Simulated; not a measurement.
# Layer-resolved density of states of Sc/Ag(110)

The density of states of Sc/Ag(110), projected onto the atoms of each layer (RPBE, 4 × 5 k-points in the plane). Symbols along the top name the layers, the dashed line is the Fermi level. The brightest or darkest 1 % of values share one colour.

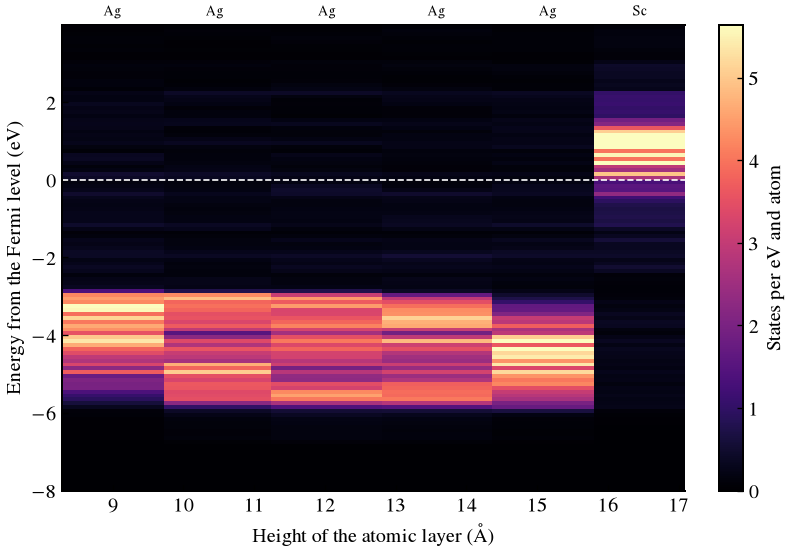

Within 1 eV of the Fermi level the Sc layer at 16.4 Å has the most states, 3.11 per eV and atom, and the Ag layer at 13.6 Å the fewest, 0.20. There is one Sc atom to 23.7 Å² of surface. Sc sits on the upper face alone, in hollows; whether it would rather sit elsewhere isn't told here. The lower face is bare.

Unless a measurement is named, the values are calculated.

Cost of the run (relaxation of atoms and DOS, RPBE, ScAg10, 22 atoms, k-mesh 4×5×1, cutoff 420 eV): 15 min of wall time on 4 threads of Intel Xeon Platinum 8175M at 2.50GHz (Skylake/Cascade Lake), shared host.
